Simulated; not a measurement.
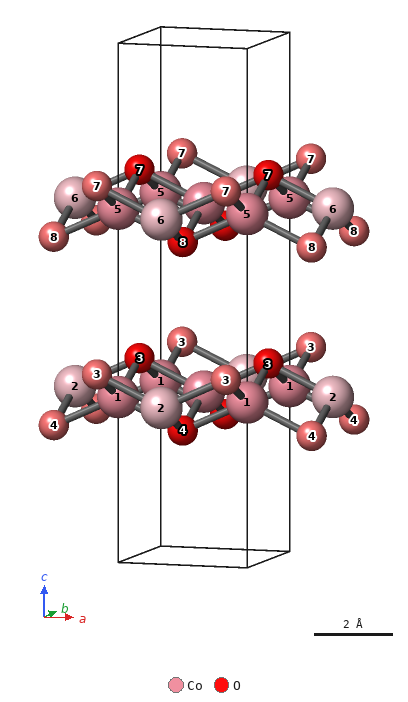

The starting structure (ball-and-stick view of the cell of the calculation, with the vacuum cut short, seen slightly off an axis; neighbours outside the cell are drawn fainter; atoms are numbered from 1 in the order of the input). An atom can appear more than once, as a periodic image. Near neighbours in the periodic cell (some may lie outside the picture): Co has 4 O at 1.92 Å; O has 4 Co at 1.92 Å.

# Geometry relaxation, with input and output: CoO (part 1 of 3)

- system: CoO (slab, 8 atoms in the cell)
- method: DFT PBE+D3(BJ), scalar-relativistic, plane waves, PAW, spin-polarised

The input holds or restrains some coordinates. Forces given for the steps count only the free coordinates. It belongs to a series of runs on one base structure; here: bilayer, upper layer shifted by (0, 0). Figures and captions count atoms from 1; the log counts them from 0 in places.

## Output
```
Warning: crystal.symmetry: narrowed to the stabiliser of the relax constraints — unitary ops 16 → 8; lowered at sites 0, 1, 4, 5 (the operations that carried what is held of a site onto what its image site leaves free; the constrained walk keeps no symmetry that its constraints do not admit)
Warning: output.stress: scf.convergence.dr2_threshold = 1e-7 eV (the SCF's general default) is looser than the 8e-10 eV advised for a printed stress (1e-10 eV for each atom of the cell: 8). What an SCF threshold leaves in a stress goes as its square root, and in the free energy as the threshold itself, and one threshold admits the most on a small cell: of the crystals measured, under no hybrid functional and no lock of the moments, on runs that ended without the residual-converged pass, on stresses that held no estimate of that error, the worst erred by over 100 MPa in a component at 1e-7 eV an atom and by under 5 at 1e-10. Every solve of this run answers to scf.convergence.dr2_threshold, and the tensor of one is reported: a single SCF on the reported geometry and on this run's grids (its basis.xc_grid and basis.ecutrho_ratio typed), with scf.convergence.dr2_threshold at 8e-10 eV or tighter, prints it and tightens no other solve. Else set scf.convergence.dr2_threshold to 8e-10 eV or tighter. The threshold is an SCF's pass mark: one that does not reach it within its budget of iterations ends unconverged, or closes short of it on a stop that the run arms, and scf.convergence.dr2_threshold's page says what that costs each kind of run
Engine: dft, x86_64-unknown-linux-gnu
Pseudopotentials: kind: paw
Pseudopotential: Co, paw, valence charge 17, recommended cutoff 420 eV (normal), Co.paw
Pseudopotential: O, paw, valence charge 6, recommended cutoff 420 eV (normal), O.paw
Functional definition: PBE
  parameter kappa = 0.804
  parameter beta = 0.06672455060314922
  exchange = pbe_x(kappa = kappa, mu = beta*pi^2/3)
  correlation = pbe_c(beta = beta)
Crystal: 8 atoms, lattice volume = 477.656 Å³
Basis set: ecut = 420 eV, 9295 PW (Γ), exchange–correlation on 48×48×540 points (8 copies of the dense FFT grid, shifted against one another)
Bands: 59, of which v1, the nominal top of the filled ones, is band 46 counted from 1 (45 counted from 0)
Symmetry: 8 space group operations
k-points: 28 of 144
Non-local potential: Co, projectors of the file, l = 0: 3, l = 1: 2, l = 2: 3, l = 3: 1
Non-local potential: O, projectors of the file, l = 0: 2, l = 1: 2, l = 2: 1
PAW form: soft (Blöchl's): semilocal exchange-correlation on the pseudo side does not see the compensation charge
PAW one-centre angular grid: Co, 590 points (default); XC on 64 Gauss nodes
PAW one-centre angular grid: O, 110 points (default); XC on 64 Gauss nodes
Initial density: superposition of atomic densities (neutral atoms: chi_scale 0, normalization atom)
Starting moments: Σ|m| = 5 μB on 8 of 8 sites
Initial wavefunctions: pseudopotential atomic-orbital guess
Functional: x = pbe(κ = 0.804, μ = 0.2195149727645171), c = pbe(β = 0.06672455060314922)
SCF iter   1: F=—  HF=-22752.123006 eV  |F-HF|=—  |Δ(HF+E_count)|=         —  Δρ=1.84e-2 (↑1.76e-2 ↓1.84e-2)  dr2=3.56e0  dr2_m=2.75e-1  M=4.763 μB ∫|m|=4.868 μB  β_m=0.30  ethr=3.10e-3  ⟨swp⟩=13.5  Hψ=20566  notcnv=0  defer=83
Mixer restart at iter 1: flushing history
preconditioner: auto → LDOS  [metal: Δε(μ)=0.008 eV  Ē_g=9.240 eV  σ=0.100 eV  W_gap=0.04  n_scr=76 (ndim 8)  ℏωp=13.2 eV  f_vac=0.756  D(μ)=8.30/eV (n_scr^D=22)]
spin=Collinear: LDOS preconditioning applied to the charge; magnetization (m = ρ↑ − ρ↓) channel mixes plain (no charge-response kernel on spin).
SCF iter   2: F=—  HF=-22760.012720 eV  |F-HF|=—  |Δ(HF+E_count)|=    7.89e0  Δρ=1.34e-2 (↑9.73e-3 ↓1.34e-2)  dr2=1.29e0  dr2_m=1.27e-1  M=4.712 μB ∫|m|=4.823 μB  β_m=0.48  ethr=3.10e-3  ⟨swp⟩=2.9  Hψ=5896  notcnv=0  defer=257
SCF iter   3: F=—  HF=-22767.014677 eV  |F-HF|=—  |Δ(HF+E_count)|=    7.00e0  Δρ=4.24e-3 (↑3.32e-3 ↓4.24e-3)  dr2=9.09e-2  dr2_m=1.43e-2  M=4.739 μB ∫|m|=4.835 μB  β_m=0.61  ethr=1.41e-3  ⟨swp⟩=3.8  Hψ=7153  notcnv=0  defer=257
SCF iter   4: F=—  HF=-22767.738523 eV  |F-HF|=—  |Δ(HF+E_count)|=         —  Δρ=1.79e-3 (↑1.02e-3 ↓1.79e-3)  dr2=1.48e-2  dr2_m=1.70e-3  M=4.762 μB ∫|m|=4.849 μB  β_m=0.61  ethr=9.88e-5  ⟨swp⟩=3.4  Hψ=8234  notcnv=0  defer=225
SCF iter   5: F=—  HF=-22767.765522 eV  |F-HF|=—  |Δ(HF+E_count)|=   2.70e-2  Δρ=7.81e-4 (↑5.26e-4 ↓7.81e-4)  dr2=2.21e-3  dr2_m=9.60e-4  M=4.798 μB ∫|m|=4.882 μB  β_m=0.81  ethr=1.60e-5  ⟨swp⟩=2.6  Hψ=5347  notcnv=0  defer=225
SCF iter   6: F=—  HF=-22767.773267 eV  |F-HF|=—  |Δ(HF+E_count)|=   7.75e-3  Δρ=1.68e-4 (↑1.68e-4 ↓9.15e-5)  dr2=9.10e-5  dr2_m=2.96e-5  M=4.821 μB ∫|m|=4.905 μB  β_m=0.88  ethr=2.40e-6  ⟨swp⟩=3.2  Hψ=7147  notcnv=0  defer=225
SCF iter   7: F=—  HF=-22767.773427 eV  |F-HF|=—  |Δ(HF+E_count)|=   1.60e-4  Δρ=4.29e-5 (↑3.61e-5 ↓4.29e-5)  dr2=6.39e-6  dr2_m=4.69e-6  M=4.817 μB ∫|m|=4.901 μB  β_m=0.94  ethr=9.89e-8  ⟨swp⟩=3.1  Hψ=6859  notcnv=0  defer=225
SCF iter   8: F=—  HF=-22767.773432 eV  |F-HF|=—  |Δ(HF+E_count)|=   4.55e-6  Δρ=1.43e-5 (↑1.21e-5 ↓1.43e-5)  dr2=1.04e-6  dr2_m=5.50e-7  M=4.817 μB ∫|m|=4.901 μB  β_m=0.97  ethr=6.95e-9  ⟨swp⟩=3.2  Hψ=7048  notcnv=0  defer=225
iter 9 did not close the SCF: its close was put off until two iterations running show no level that it waits for move by more than its bar (scf_convergence_deferred on its scf_iter line)
SCF iter   9: F=-22767.773433 eV  HF=-22767.773434 eV  |F-HF|=1.01e-6  |Δ(HF+E_count)|=   1.89e-6  Δρ=1.43e-5 (↑7.78e-6 ↓1.43e-5)  dr2=1.61e-6  dr2_m=8.56e-8  M=4.816 μB ∫|m|=4.900 μB  β_m=0.87  ethr=1.13e-9  ⟨swp⟩=27.9  Hψ=41091  notcnv=0
iter 10 did not close the SCF: its close was put off until two iterations running show no level that it waits for move by more than its bar (scf_convergence_deferred on its scf_iter line)
SCF iter  10: F=-22767.773434 eV  HF=-22767.773434 eV  |F-HF|=3.83e-8  |Δ(HF+E_count)|=   2.26e-7  Δρ=4.62e-6 (↑2.60e-6 ↓4.62e-6)  dr2=1.61e-7  dr2_m=1.36e-8  M=4.816 μB ∫|m|=4.900 μB  β_m=0.93  ethr=1.13e-9  ⟨swp⟩=15.8  Hψ=30278  notcnv=0
SCF iter  11: F=-22767.773434 eV  HF=-22767.773434 eV  |F-HF|=1.02e-7  |Δ(HF+E_count)|=   2.08e-9  Δρ=5.29e-6 (↑2.43e-6 ↓5.29e-6)  dr2=2.32e-7  dr2_m=1.03e-8  M=4.815 μB ∫|m|=4.900 μB  ethr=1.75e-10  ⟨swp⟩=13.2  Hψ=26860  notcnv=0
SCF 1 converged in 11 iterations: F = -22767.773434 eV  dr2 = 2.32e-7
  greatest PAW one-centre occupation: 1.002 electrons in one spin orbital (limit 2), on the Co atom at site 4 (counted from 0), in its partial waves of l = 1
relax step   1: F+E_penalty+E_count = -22767.77343385 eV  Δ(F+E_penalty+E_count) = +0.000e0 eV  max|allowed force component| = 4.263e-2 eV/Å  Δτ_max = 0.0000 Å  (11 SCF iters, dr2 threshold 2.50e-6 eV, accepted)
Initial density: handed on by an earlier stage of this run
Starting moments: Σ|m| = 5 μB on 8 of 8 sites; this step starts from the density that it was given
Initial wavefunctions: those handed on with the density
iter 1 solved again at ethr=1.12e-3 eV; its pass at ethr=3.10e-3 eV (dr2=1.03e0 eV) is discarded
SCF iter   1: F=—  HF=-22767.891496 eV  |F-HF|=—  |Δ(HF+E_count)|=         —  Δρ=2.08e-2 (↑1.02e-2 ↓2.08e-2)  dr2=1.04e0  dr2_m=3.75e-1  M=4.474 μB ∫|m|=4.602 μB  β_m=0.30  ethr=1.12e-3  ⟨swp⟩=1.4  Hψ=17626  notcnv=0  defer=203
preconditioner: auto → LDOS  [metal: Δε(μ)=0.003 eV  Ē_g=9.196 eV  σ=0.100 eV  W_gap=0.02  n_scr=76 (ndim 8)  ℏωp=13.2 eV  f_vac=0.782  D(μ)=6.72/eV (n_scr^D=18)]
spin=Collinear: LDOS preconditioning applied to the charge; magnetization (m = ρ↑ − ρ↓) channel mixes plain (no charge-response kernel on spin).
SCF iter   2: F=—  HF=-22767.786238 eV  |F-HF|=—  |Δ(HF+E_count)|=   1.05e-1  Δρ=1.38e-2 (↑6.16e-3 ↓1.38e-2)  dr2=3.33e-1  dr2_m=1.76e-1  M=4.547 μB ∫|m|=4.662 μB  β_m=0.53  ethr=1.12e-3  ⟨swp⟩=2.8  Hψ=4588  notcnv=0  defer=235
SCF iter   3: F=—  HF=-22767.823398 eV  |F-HF|=—  |Δ(HF+E_count)|=   3.72e-2  Δρ=2.20e-3 (↑1.84e-3 ↓2.20e-3)  dr2=1.63e-2  dr2_m=1.19e-2  M=4.706 μB ∫|m|=4.796 μB  β_m=0.76  ethr=3.62e-4  ⟨swp⟩=3.7  Hψ=7616  notcnv=0  defer=235
SCF iter   4: F=—  HF=-22767.831706 eV  |F-HF|=—  |Δ(HF+E_count)|=   8.31e-3  Δρ=7.88e-4 (↑7.88e-4 ↓5.50e-4)  dr2=2.84e-3  dr2_m=1.17e-3  M=4.766 μB ∫|m|=4.852 μB  β_m=0.87  ethr=1.77e-5  ⟨swp⟩=3.3  Hψ=7392  notcnv=0  defer=234
SCF iter   5: F=—  HF=-22767.831409 eV  |F-HF|=—  |Δ(HF+E_count)|=   2.97e-4  Δρ=5.81e-4 (↑1.99e-4 ↓5.81e-4)  dr2=9.73e-4  dr2_m=4.74e-4  M=4.797 μB ∫|m|=4.882 μB  β_m=0.89  ethr=3.09e-6  ⟨swp⟩=3.2  Hψ=7114  notcnv=0  defer=231
SCF iter   6: F=—  HF=-22767.831332 eV  |F-HF|=—  |Δ(HF+E_count)|=   7.77e-5  Δρ=3.64e-4 (↑3.64e-4 ↓1.62e-4)  dr2=3.88e-4  dr2_m=1.63e-4  M=4.820 μB ∫|m|=4.903 μB  β_m=0.89  ethr=1.06e-6  ⟨swp⟩=3.0  Hψ=7041  notcnv=0  defer=231
SCF iter   7: F=—  HF=-22767.831199 eV  |F-HF|=—  |Δ(HF+E_count)|=   1.33e-4  Δρ=5.48e-5 (↑5.48e-5 ↓2.81e-5)  dr2=1.33e-5  dr2_m=2.66e-6  M=4.826 μB ∫|m|=4.910 μB  β_m=0.84  ethr=4.22e-7  ⟨swp⟩=3.1  Hψ=7003  notcnv=0  defer=233
SCF iter   8: F=—  HF=-22767.831282 eV  |F-HF|=—  |Δ(HF+E_count)|=   8.27e-5  Δρ=1.01e-5 (↑1.01e-5 ↓8.18e-6)  dr2=3.94e-7  dr2_m=2.22e-7  M=4.826 μB ∫|m|=4.909 μB  β_m=0.92  ethr=1.45e-8  ⟨swp⟩=3.5  Hψ=7391  notcnv=0  defer=233
SCF iter   9: F=—  HF=-22767.831282 eV  |F-HF|=—  |Δ(HF+E_count)|=   7.95e-7  Δρ=7.64e-6 (↑7.64e-6 ↓4.77e-6)  dr2=5.50e-8  dr2_m=1.38e-7  M=4.826 μB ∫|m|=4.909 μB  β_m=0.96  ethr=4.28e-10  ⟨swp⟩=3.2  Hψ=7340  notcnv=0  defer=233
SCF iter  10: F=—  HF=-22767.831282 eV  |F-HF|=—  |Δ(HF+E_count)|=   2.38e-8  Δρ=5.08e-6 (↑4.29e-6 ↓5.08e-6)  dr2=1.07e-8  dr2_m=9.18e-8  M=4.826 μB ∫|m|=4.910 μB  β_m=0.98  ethr=5.98e-11  ⟨swp⟩=2.9  Hψ=6863  notcnv=0  defer=233
SCF iter  11: F=-22767.831282 eV  HF=-22767.831282 eV  |F-HF|=2.99e-8  |Δ(HF+E_count)|=   5.29e-8  Δρ=1.97e-6 (↑1.97e-6 ↓3.95e-7)  dr2=1.27e-8  dr2_m=4.73e-9  M=4.826 μB ∫|m|=4.910 μB  ethr=1.16e-11  ⟨swp⟩=23.9  Hψ=32665  notcnv=0
SCF 2 converged in 11 iterations: F = -22767.831282 eV  dr2 = 1.27e-8
[... from here on the iterations of each SCF are left out, up to the last one ...]
relax step   2: F+E_penalty+E_count = -22767.83128249 eV  Δ(F+E_penalty+E_count) = -5.785e-2 eV  max|allowed force component| = 5.061e-2 eV/Å  Δτ_max = 0.1946 Å  (11 SCF iters, dr2 threshold 1.14e-7 eV, accepted)
preconditioner: auto → LDOS  [metal: Δε(μ)=0.006 eV  Ē_g=9.226 eV  σ=0.100 eV  W_gap=0.04  n_scr=76 (ndim 8)  ℏωp=13.2 eV  f_vac=0.792  D(μ)=6.78/eV (n_scr^D=18)]
spin=Collinear: LDOS preconditioning applied to the charge; magnetization (m = ρ↑ − ρ↓) channel mixes plain (no charge-response kernel on spin).
The SCF converged. Along the directions that its mixing steps explored, a Ritz value of the dielectric operator 1 − χ₀K read negative at each of the last 4 readings (its real part and the size of its imaginary part sum to between -0.28 and -0.19).
SCF 3 converged in 14 iterations: F = -22767.902546 eV  dr2 = 3.97e-8
relax step   3: F+E_penalty+E_count = -22767.90254628 eV  Δ(F+E_penalty+E_count) = -7.126e-2 eV  max|allowed force component| = 5.874e-2 eV/Å  Δτ_max = 0.1945 Å  (14 SCF iters, dr2 threshold 1.60e-7 eV, accepted)
preconditioner: auto → LDOS  [metal: Δε(μ)=0.009 eV  Ē_g=9.274 eV  σ=0.100 eV  W_gap=0.05  n_scr=76 (ndim 8)  ℏωp=13.2 eV  f_vac=0.802  D(μ)=7.06/eV (n_scr^D=20)]
spin=Collinear: LDOS preconditioning applied to the charge; magnetization (m = ρ↑ − ρ↓) channel mixes plain (no charge-response kernel on spin).
The SCF converged. Along the directions that its mixing steps explored, a Ritz value of the dielectric operator 1 − χ₀K read negative at each of the last 4 readings (its real part and the size of its imaginary part sum to between -0.44 and -0.30).
SCF 4 converged in 14 iterations: F = -22767.972790 eV  dr2 = 9.06e-8
relax step   4: F+E_penalty+E_count = -22767.97278975 eV  Δ(F+E_penalty+E_count) = -7.024e-2 eV  max|allowed force component| = 5.126e-2 eV/Å  Δτ_max = 0.1947 Å  (14 SCF iters, accepted)
preconditioner: auto → LDOS  [metal: Δε(μ)=0.005 eV  Ē_g=9.353 eV  σ=0.100 eV  W_gap=0.03  n_scr=76 (ndim 8)  ℏωp=13.2 eV  f_vac=0.812  D(μ)=8.07/eV (n_scr^D=20)]
spin=Collinear: LDOS preconditioning applied to the charge; magnetization (m = ρ↑ − ρ↓) channel mixes plain (no charge-response kernel on spin).
SCF 5 converged in 13 iterations: F = -22767.994920 eV  dr2 = 5.08e-9
relax step   5: F+E_penalty+E_count = -22767.99492004 eV  Δ(F+E_penalty+E_count) = -2.213e-2 eV  max|allowed force component| = 5.058e-2 eV/Å  Δτ_max = 0.1951 Å  (13 SCF iters, accepted)
preconditioner: auto → LDOS  [metal: Δε(μ)=0.003 eV  Ē_g=9.263 eV  σ=0.100 eV  W_gap=0.02  n_scr=76 (ndim 8)  ℏωp=13.2 eV  f_vac=0.804  D(μ)=10.46/eV (n_scr^D=68)]
spin=Collinear: LDOS preconditioning applied to the charge; magnetization (m = ρ↑ − ρ↓) channel mixes plain (no charge-response kernel on spin).
SCF 6 converged in 12 iterations: F = -22767.998144 eV  dr2 = 6.91e-10
relax step   6: F+E_penalty+E_count = -22767.99814404 eV  Δ(F+E_penalty+E_count) = -3.224e-3 eV  max|allowed force component| = 2.471e-2 eV/Å  Δτ_max = 0.0412 Å  (12 SCF iters, accepted)
preconditioner: auto → LDOS  [metal: Δε(μ)=0.011 eV  Ē_g=9.308 eV  σ=0.100 eV  W_gap=0.06  n_scr=18 (ndim 8)  ℏωp=13.2 eV  f_vac=0.806  D(μ)=10.11/eV (n_scr^D=60)]
spin=Collinear: LDOS preconditioning applied to the charge; magnetization (m = ρ↑ − ρ↓) channel mixes plain (no charge-response kernel on spin).
SCF 7 converged in 10 iterations: F = -22767.997040 eV  dr2 = 1.96e-8
  greatest PAW one-centre occupation: 1.002 electrons in one spin orbital (limit 2), on the Co atom at site 5 (counted from 0), in its partial waves of l = 1
relax step   7: F+E_penalty+E_count = -22767.99704025 eV  Δ(F+E_penalty+E_count) = +1.104e-3 eV  max|allowed force component| = 8.872e-2 eV/Å  Δτ_max = 0.0158 Å  (10 SCF iters, rejected (line search))
```

Cost: the PBE+D3(BJ) relaxation behind this (8 atoms in its input) took 8.9 min on 4 threads of Intel Xeon Platinum 8375C (Ice Lake), with a peak memory of 2.2 GiB. Command: `dft run input.yaml --threads 4 --pin off --max-ram 10240MiB --backend cpu --events-out ev --progress --plain --runs-dir out`. The host was shared with other jobs. The program was a development build.
